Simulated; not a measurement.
## Molecular dynamics of C2H6FNO2Si (part 1 of 2)

The run: molecular dynamics of C2H6FNO2Si. Method and program: RKS B3LYP-D4/def2-SVP.

It belongs to a series of runs on one base structure; here: dynamics from the start. Figures and captions count atoms from 1; the log counts them from 0 in places.

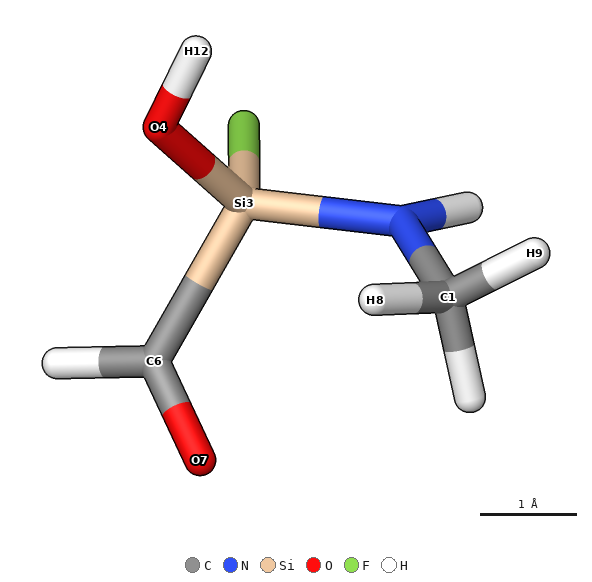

The starting structure (stick view, seen at a tilt; atoms are numbered from 1 in the order of the input).

### The input
```yaml
crystal:
  periodic: [false, false, false]
  atoms:
    - { symbol: C, position_ang: [0.417644, -1.706529, 0.498149] }
    - { symbol: "N", position_ang: [-0.70443, -0.793452, 0.321749] }
    - { symbol: Si, position_ang: [-0.597491, 0.753473, -0.388549] }
    - { symbol: O, position_ang: [-0.162223, 0.729431, -1.980807] }
    - { symbol: F, position_ang: [-2.062355, 1.433802, -0.187251] }
    - { symbol: C, position_ang: [0.720098, 1.890101, 0.414166] }
    - { symbol: O, position_ang: [1.568428, 1.409385, 1.136869] }
    - { symbol: H, position_ang: [1.176581, -1.516788, -0.276433] }
    - { symbol: H, position_ang: [0.098938, -2.75719, 0.387876] }
    - { symbol: H, position_ang: [0.918533, -1.593206, 1.475617] }
    - { symbol: H, position_ang: [-1.484611, -0.959451, 0.95065] }
    - { symbol: H, position_ang: [-0.589509, 0.076099, -2.549572] }
    - { symbol: H, position_ang: [0.720997, 2.999624, 0.212336] }
basis:
  gaussian: { orbitals: def2-SVP }
hamiltonian:
  xc: b3lyp
  dispersion: d4
md:
  timestep: 0.5
  n_steps: 100
  ensemble: nvt_langevin
  temperature: 500.0
  initial_velocities: maxwell_boltzmann
  seed: 890371
  friction: 0.005
scf:
  lower_state_search: "off"
```

Command:
```bash
dft run input.yaml --threads 2 --pin off --max-ram 3072MiB --backend cpu --events-out ev --progress --plain --runs-dir out
```

### The program's output
```
Engine: dft, aarch64-unknown-linux-gnu
Functional definition: B3LYP
  parameter a0 = 0.2
  parameter ax = 0.72
  parameter ac = 0.81
  exchange = (1 - a0 - ax)*slater_x + ax*b88_x + a0*exact_x
  correlation = (1 - ac)*vwn_rpa_c + ac*lyp_c
these checks for a lower state are left out or cut short: stability, starts, cluster_reference, orbital_swaps, neighbouring_geometries, increment
1404 factors; integrals over basis functions are off by at most 3.3e-4 eV
mean field evaluation 1: about -18330.6027 eV, gradient 8.2e1 eV
mean field evaluation 2: about -18311.9239 eV, gradient 1.3e2 eV
mean field evaluation 4: about -18343.1281 eV, gradient 7.5e0 eV
mean field evaluation 8: about -18343.2516 eV, gradient 6.3e-1 eV
mean field evaluation 16: about -18343.2524 eV, gradient 8.8e-5 eV
mean field -18343.25235305 eV, -674.1020904715 hartree, gradient 6.6e-6 eV, S^2 0.000000; 0 other end points of the search recorded, 0 dependent functions left out
the calculation of the forces begins
reference -18343.25259385 eV, -674.1020993209 hartree; 32, 32 occupied and 100, 100 virtual orbitals, 1404 factors
md step     0: t =     0.00 fs  T =   461.5 K  F+E_penalty+E_count = -18343.74251552 eV  E_kin = 0.775560 eV  (17 SCF iters)
these checks for a lower state are left out or cut short: stability, starts, cluster_reference, orbital_swaps, neighbouring_geometries, increment
1404 factors; integrals over basis functions are off by at most 3.5e-4 eV
mean field -18343.23303630 eV, -674.1013805940 hartree, gradient 2.7e-6 eV, S^2 0.000000; 0 other end points of the search recorded, 0 dependent functions left out
the calculation of the forces begins
reference -18343.23327655 eV, -674.1013894232 hartree; 32, 32 occupied and 100, 100 virtual orbitals, 1404 factors
md step     1: t =     0.50 fs  T =   450.2 K  F+E_penalty+E_count = -18343.72359946 eV  E_kin = 0.756573 eV  (22 SCF iters, 3 dispersion substeps)
[... from here on the SCF iterations and repeated set-up lines of each step are left out, up to the last step ...]
md step     2: t =     1.00 fs  T =   421.1 K  F+E_penalty+E_count = -18343.67504320 eV  E_kin = 0.707642 eV  (22 SCF iters, 3 dispersion substeps)
md step     3: t =     1.50 fs  T =   383.6 K  F+E_penalty+E_count = -18343.61549075 eV  E_kin = 0.644545 eV  (22 SCF iters, 3 dispersion substeps)
md step     4: t =     2.00 fs  T =   353.8 K  F+E_penalty+E_count = -18343.56226586 eV  E_kin = 0.594489 eV  (22 SCF iters, 3 dispersion substeps)
md step     5: t =     2.50 fs  T =   331.6 K  F+E_penalty+E_count = -18343.52520245 eV  E_kin = 0.557188 eV  (22 SCF iters, 3 dispersion substeps)
md step     6: t =     3.00 fs  T =   301.8 K  F+E_penalty+E_count = -18343.50492619 eV  E_kin = 0.507066 eV  (22 SCF iters, 3 dispersion substeps)
md step     7: t =     3.50 fs  T =   302.6 K  F+E_penalty+E_count = -18343.49519491 eV  E_kin = 0.508557 eV  (22 SCF iters, 3 dispersion substeps)
md step     8: t =     4.00 fs  T =   296.2 K  F+E_penalty+E_count = -18343.48850106 eV  E_kin = 0.497787 eV  (22 SCF iters, 3 dispersion substeps)
md step     9: t =     4.50 fs  T =   285.5 K  F+E_penalty+E_count = -18343.48139723 eV  E_kin = 0.479823 eV  (22 SCF iters, 3 dispersion substeps)
md step    10: t =     5.00 fs  T =   271.2 K  F+E_penalty+E_count = -18343.47189832 eV  E_kin = 0.455738 eV  (22 SCF iters, 3 dispersion substeps)
md step    11: t =     5.50 fs  T =   256.7 K  F+E_penalty+E_count = -18343.46211282 eV  E_kin = 0.431396 eV  (22 SCF iters, 3 dispersion substeps)
md step    12: t =     6.00 fs  T =   264.1 K  F+E_penalty+E_count = -18343.45532659 eV  E_kin = 0.443731 eV  (22 SCF iters, 3 dispersion substeps)
md step    13: t =     6.50 fs  T =   261.9 K  F+E_penalty+E_count = -18343.45105135 eV  E_kin = 0.440071 eV  (22 SCF iters, 3 dispersion substeps)
md step    14: t =     7.00 fs  T =   269.6 K  F+E_penalty+E_count = -18343.44841190 eV  E_kin = 0.453060 eV  (22 SCF iters, 3 dispersion substeps)
md step    15: t =     7.50 fs  T =   264.3 K  F+E_penalty+E_count = -18343.44541202 eV  E_kin = 0.444097 eV  (22 SCF iters, 3 dispersion substeps)
md step    16: t =     8.00 fs  T =   263.4 K  F+E_penalty+E_count = -18343.43945220 eV  E_kin = 0.442573 eV  (22 SCF iters, 3 dispersion substeps)
md step    17: t =     8.50 fs  T =   258.9 K  F+E_penalty+E_count = -18343.42924275 eV  E_kin = 0.434993 eV  (22 SCF iters, 3 dispersion substeps)
md step    18: t =     9.00 fs  T =   247.7 K  F+E_penalty+E_count = -18343.41598546 eV  E_kin = 0.416192 eV  (22 SCF iters, 3 dispersion substeps)
md step    19: t =     9.50 fs  T =   241.1 K  F+E_penalty+E_count = -18343.40712359 eV  E_kin = 0.405135 eV  (22 SCF iters, 3 dispersion substeps)
md step    20: t =    10.00 fs  T =   230.6 K  F+E_penalty+E_count = -18343.40670504 eV  E_kin = 0.387542 eV  (22 SCF iters, 3 dispersion substeps)
md step    21: t =    10.50 fs  T =   231.4 K  F+E_penalty+E_count = -18343.41763878 eV  E_kin = 0.388904 eV  (22 SCF iters, 3 dispersion substeps)
md step    22: t =    11.00 fs  T =   227.7 K  F+E_penalty+E_count = -18343.43635349 eV  E_kin = 0.382612 eV  (21 SCF iters, 3 dispersion substeps)
md step    23: t =    11.50 fs  T =   240.4 K  F+E_penalty+E_count = -18343.45676184 eV  E_kin = 0.404046 eV  (21 SCF iters, 3 dispersion substeps)
md step    24: t =    12.00 fs  T =   249.3 K  F+E_penalty+E_count = -18343.47380532 eV  E_kin = 0.418968 eV  (21 SCF iters, 3 dispersion substeps)
md step    25: t =    12.50 fs  T =   245.1 K  F+E_penalty+E_count = -18343.48158367 eV  E_kin = 0.411885 eV  (21 SCF iters, 3 dispersion substeps)
md step    26: t =    13.00 fs  T =   252.2 K  F+E_penalty+E_count = -18343.47713487 eV  E_kin = 0.423834 eV  (21 SCF iters, 3 dispersion substeps)
md step    27: t =    13.50 fs  T =   236.4 K  F+E_penalty+E_count = -18343.46028057 eV  E_kin = 0.397221 eV  (21 SCF iters, 3 dispersion substeps)
md step    28: t =    14.00 fs  T =   231.9 K  F+E_penalty+E_count = -18343.43449886 eV  E_kin = 0.389754 eV  (22 SCF iters, 3 dispersion substeps)
md step    29: t =    14.50 fs  T =   207.0 K  F+E_penalty+E_count = -18343.40614573 eV  E_kin = 0.347894 eV  (22 SCF iters, 3 dispersion substeps)
md step    30: t =    15.00 fs  T =   203.8 K  F+E_penalty+E_count = -18343.38282119 eV  E_kin = 0.342381 eV  (22 SCF iters, 3 dispersion substeps)
md step    31: t =    15.50 fs  T =   207.2 K  F+E_penalty+E_count = -18343.37186655 eV  E_kin = 0.348195 eV  (22 SCF iters, 3 dispersion substeps)
md step    32: t =    16.00 fs  T =   207.3 K  F+E_penalty+E_count = -18343.37459793 eV  E_kin = 0.348304 eV  (22 SCF iters, 3 dispersion substeps)
md step    33: t =    16.50 fs  T =   216.9 K  F+E_penalty+E_count = -18343.38793447 eV  E_kin = 0.364492 eV  (22 SCF iters, 3 dispersion substeps)
md step    34: t =    17.00 fs  T =   222.6 K  F+E_penalty+E_count = -18343.40650576 eV  E_kin = 0.374124 eV  (21 SCF iters, 3 dispersion substeps)
md step    35: t =    17.50 fs  T =   240.2 K  F+E_penalty+E_count = -18343.42334029 eV  E_kin = 0.403558 eV  (22 SCF iters, 3 dispersion substeps)
md step    36: t =    18.00 fs  T =   253.3 K  F+E_penalty+E_count = -18343.43166044 eV  E_kin = 0.425653 eV  (21 SCF iters, 3 dispersion substeps)
md step    37: t =    18.50 fs  T =   250.3 K  F+E_penalty+E_count = -18343.42715853 eV  E_kin = 0.420623 eV  (21 SCF iters, 3 dispersion substeps)
md step    38: t =    19.00 fs  T =   237.9 K  F+E_penalty+E_count = -18343.40949276 eV  E_kin = 0.399721 eV  (22 SCF iters, 3 dispersion substeps)
md step    39: t =    19.50 fs  T =   229.1 K  F+E_penalty+E_count = -18343.38522823 eV  E_kin = 0.384962 eV  (21 SCF iters, 3 dispersion substeps)
md step    40: t =    20.00 fs  T =   216.6 K  F+E_penalty+E_count = -18343.36578455 eV  E_kin = 0.363954 eV  (22 SCF iters, 3 dispersion substeps)
md step    41: t =    20.50 fs  T =   207.0 K  F+E_penalty+E_count = -18343.35741258 eV  E_kin = 0.347915 eV  (22 SCF iters, 3 dispersion substeps)
md step    42: t =    21.00 fs  T =   193.6 K  F+E_penalty+E_count = -18343.36470038 eV  E_kin = 0.325327 eV  (22 SCF iters, 3 dispersion substeps)
md step    43: t =    21.50 fs  T =   211.8 K  F+E_penalty+E_count = -18343.39067366 eV  E_kin = 0.355873 eV  (22 SCF iters, 3 dispersion substeps)
md step    44: t =    22.00 fs  T =   238.7 K  F+E_penalty+E_count = -18343.42739006 eV  E_kin = 0.401172 eV  (21 SCF iters, 3 dispersion substeps)
md step    45: t =    22.50 fs  T =   265.1 K  F+E_penalty+E_count = -18343.46100945 eV  E_kin = 0.445416 eV  (21 SCF iters, 3 dispersion substeps)
md step    46: t =    23.00 fs  T =   273.4 K  F+E_penalty+E_count = -18343.48327735 eV  E_kin = 0.459335 eV  (21 SCF iters, 3 dispersion substeps)
md step    47: t =    23.50 fs  T =   273.6 K  F+E_penalty+E_count = -18343.49074880 eV  E_kin = 0.459686 eV  (21 SCF iters, 3 dispersion substeps)
md step    48: t =    24.00 fs  T =   275.4 K  F+E_penalty+E_count = -18343.48468255 eV  E_kin = 0.462826 eV  (21 SCF iters, 3 dispersion substeps)
md step    49: t =    24.50 fs  T =   267.0 K  F+E_penalty+E_count = -18343.46859046 eV  E_kin = 0.448632 eV  (21 SCF iters, 3 dispersion substeps)
md step    50: t =    25.00 fs  T =   259.1 K  F+E_penalty+E_count = -18343.44751070 eV  E_kin = 0.435404 eV  (21 SCF iters, 3 dispersion substeps)
md step    51: t =    25.50 fs  T =   266.0 K  F+E_penalty+E_count = -18343.42854292 eV  E_kin = 0.447031 eV  (21 SCF iters, 3 dispersion substeps)
md step    52: t =    26.00 fs  T =   257.0 K  F+E_penalty+E_count = -18343.41420993 eV  E_kin = 0.431902 eV  (21 SCF iters, 3 dispersion substeps)
md step    53: t =    26.50 fs  T =   259.5 K  F+E_penalty+E_count = -18343.40738699 eV  E_kin = 0.436090 eV  (21 SCF iters, 3 dispersion substeps)
md step    54: t =    27.00 fs  T =   269.1 K  F+E_penalty+E_count = -18343.40553635 eV  E_kin = 0.452267 eV  (22 SCF iters, 3 dispersion substeps)
md step    55: t =    27.50 fs  T =   260.9 K  F+E_penalty+E_count = -18343.40182859 eV  E_kin = 0.438443 eV  (22 SCF iters, 3 dispersion substeps)
md step    56: t =    28.00 fs  T =   251.5 K  F+E_penalty+E_count = -18343.39332601 eV  E_kin = 0.422532 eV  (22 SCF iters, 3 dispersion substeps)
md step    57: t =    28.50 fs  T =   240.6 K  F+E_penalty+E_count = -18343.38327126 eV  E_kin = 0.404378 eV  (22 SCF iters, 3 dispersion substeps)
md step    58: t =    29.00 fs  T =   237.2 K  F+E_penalty+E_count = -18343.37878741 eV  E_kin = 0.398551 eV  (21 SCF iters, 3 dispersion substeps)
md step    59: t =    29.50 fs  T =   237.9 K  F+E_penalty+E_count = -18343.38382486 eV  E_kin = 0.399777 eV  (21 SCF iters, 3 dispersion substeps)
md step    60: t =    30.00 fs  T =   246.2 K  F+E_penalty+E_count = -18343.39882814 eV  E_kin = 0.413662 eV  (21 SCF iters, 3 dispersion substeps)
md step    61: t =    30.50 fs  T =   262.9 K  F+E_penalty+E_count = -18343.41801056 eV  E_kin = 0.441812 eV  (21 SCF iters, 3 dispersion substeps)
md step    62: t =    31.00 fs  T =   261.2 K  F+E_penalty+E_count = -18343.42816993 eV  E_kin = 0.438970 eV  (22 SCF iters, 3 dispersion substeps)
md step    63: t =    31.50 fs  T =   246.1 K  F+E_penalty+E_count = -18343.41980866 eV  E_kin = 0.413504 eV  (22 SCF iters, 3 dispersion substeps)
md step    64: t =    32.00 fs  T =   236.1 K  F+E_penalty+E_count = -18343.39779710 eV  E_kin = 0.396725 eV  (23 SCF iters, 3 dispersion substeps)
md step    65: t =    32.50 fs  T =   219.0 K  F+E_penalty+E_count = -18343.37467614 eV  E_kin = 0.367972 eV  (23 SCF iters, 3 dispersion substeps)
md step    66: t =    33.00 fs  T =   213.2 K  F+E_penalty+E_count = -18343.36468149 eV  E_kin = 0.358195 eV  (23 SCF iters, 3 dispersion substeps)
md step    67: t =    33.50 fs  T =   208.7 K  F+E_penalty+E_count = -18343.37550314 eV  E_kin = 0.350738 eV  (23 SCF iters, 3 dispersion substeps)
md step    68: t =    34.00 fs  T =   228.4 K  F+E_penalty+E_count = -18343.40373539 eV  E_kin = 0.383832 eV  (23 SCF iters, 3 dispersion substeps)
md step    69: t =    34.50 fs  T =   258.7 K  F+E_penalty+E_count = -18343.44246513 eV  E_kin = 0.434683 eV  (23 SCF iters, 3 dispersion substeps)
md step    70: t =    35.00 fs  T =   282.4 K  F+E_penalty+E_count = -18343.48180409 eV  E_kin = 0.474525 eV  (22 SCF iters, 3 dispersion substeps)
md step    71: t =    35.50 fs  T =   302.2 K  F+E_penalty+E_count = -18343.51296938 eV  E_kin = 0.507862 eV  (22 SCF iters, 3 dispersion substeps)
md step    72: t =    36.00 fs  T =   320.5 K  F+E_penalty+E_count = -18343.52947472 eV  E_kin = 0.538589 eV  (22 SCF iters, 3 dispersion substeps)
md step    73: t =    36.50 fs  T =   325.0 K  F+E_penalty+E_count = -18343.52755031 eV  E_kin = 0.546204 eV  (22 SCF iters, 3 dispersion substeps)
md step    74: t =    37.00 fs  T =   309.2 K  F+E_penalty+E_count = -18343.50788036 eV  E_kin = 0.519577 eV  (22 SCF iters, 3 dispersion substeps)
md step    75: t =    37.50 fs  T =   277.4 K  F+E_penalty+E_count = -18343.47442955 eV  E_kin = 0.466144 eV  (22 SCF iters, 3 dispersion substeps)
md step    76: t =    38.00 fs  T =   253.5 K  F+E_penalty+E_count = -18343.43642855 eV  E_kin = 0.425986 eV  (22 SCF iters, 3 dispersion substeps)
md step    77: t =    38.50 fs  T =   231.8 K  F+E_penalty+E_count = -18343.40651237 eV  E_kin = 0.389574 eV  (22 SCF iters, 3 dispersion substeps)
md step    78: t =    39.00 fs  T =   225.7 K  F+E_penalty+E_count = -18343.39430067 eV  E_kin = 0.379304 eV  (22 SCF iters, 3 dispersion substeps)
md step    79: t =    39.50 fs  T =   217.1 K  F+E_penalty+E_count = -18343.39871406 eV  E_kin = 0.364799 eV  (22 SCF iters, 3 dispersion substeps)
md step    80: t =    40.00 fs  T =   226.7 K  F+E_penalty+E_count = -18343.41330015 eV  E_kin = 0.380983 eV  (22 SCF iters, 3 dispersion substeps)
md step    81: t =    40.50 fs  T =   224.8 K  F+E_penalty+E_count = -18343.42929901 eV  E_kin = 0.377733 eV  (22 SCF iters, 3 dispersion substeps)
md step    82: t =    41.00 fs  T =   231.7 K  F+E_penalty+E_count = -18343.44049223 eV  E_kin = 0.389269 eV  (22 SCF iters, 3 dispersion substeps)
md step    83: t =    41.50 fs  T =   243.5 K  F+E_penalty+E_count = -18343.44531270 eV  E_kin = 0.409236 eV  (22 SCF iters, 3 dispersion substeps)
md step    84: t =    42.00 fs  T =   238.5 K  F+E_penalty+E_count = -18343.44550029 eV  E_kin = 0.400770 eV  (22 SCF iters, 3 dispersion substeps)
md step    85: t =    42.50 fs  T =   238.0 K  F+E_penalty+E_count = -18343.44528806 eV  E_kin = 0.399875 eV  (22 SCF iters, 3 dispersion substeps)
md step    86: t =    43.00 fs  T =   236.6 K  F+E_penalty+E_count = -18343.44663959 eV  E_kin = 0.397556 eV  (22 SCF iters, 3 dispersion substeps)
md step    87: t =    43.50 fs  T =   230.8 K  F+E_penalty+E_count = -18343.45127238 eV  E_kin = 0.387841 eV  (22 SCF iters, 3 dispersion substeps)
md step    88: t =    44.00 fs  T =   236.6 K  F+E_penalty+E_count = -18343.46004956 eV  E_kin = 0.397628 eV  (22 SCF iters, 3 dispersion substeps)
md step    89: t =    44.50 fs  T =   241.9 K  F+E_penalty+E_count = -18343.47211574 eV  E_kin = 0.406563 eV  (22 SCF iters, 3 dispersion substeps)
md step    90: t =    45.00 fs  T =   266.3 K  F+E_penalty+E_count = -18343.48685438 eV  E_kin = 0.447410 eV  (22 SCF iters, 3 dispersion substeps)
md step    91: t =    45.50 fs  T =   258.8 K  F+E_penalty+E_count = -18343.50068606 eV  E_kin = 0.434832 eV  (22 SCF iters, 3 dispersion substeps)
```

Run time: the B3LYP-D4/def2-SVP dynamics run behind this (13 atoms in its input) needed 9.3 min on 2 threads of Arm Neoverse N1, with a peak memory of 0.3 GiB. The host was shared, so the time is rough. The program was a development build.
